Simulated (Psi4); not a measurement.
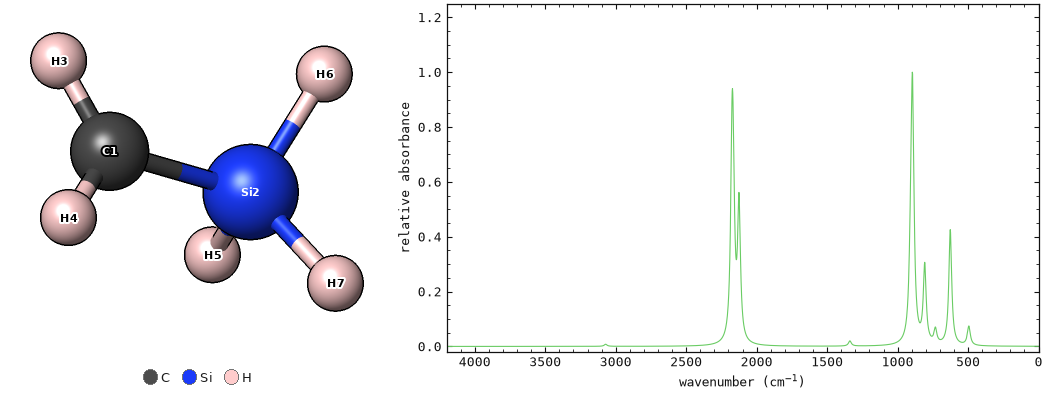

Infrared spectrum of CH₅Si, SMILES [CH2][SiH3], doublet. Unscaled harmonic wavenumbers and double-harmonic intensities, PBE/pcseg-1 (dispersion D3(BJ)) with Psi4 1.11, at a geometry relaxed at this level, isolated molecule. Lorentzian lines of 24 cm⁻¹ full width. Close modes add up in the curve.

Q: Which lines are the most intense?

A: 893.0 cm⁻¹ (141.9 km/mol), 2174.6 cm⁻¹ (133.1 km/mol) and 2125.2 cm⁻¹ (103.4 km/mol).

Q: Which is the highest mode?

A: 3172.8 cm⁻¹ (0.1 km/mol), a very weak line.

Caveats: double-zeta basis.

The Psi4 run behind this (7 atoms in its input) took 2.9 min on one thread of Intel Xeon 6975P-C (Granite Rapids). The command was `psi4 input.dat output.dat -n 1`. The host was shared with other jobs.
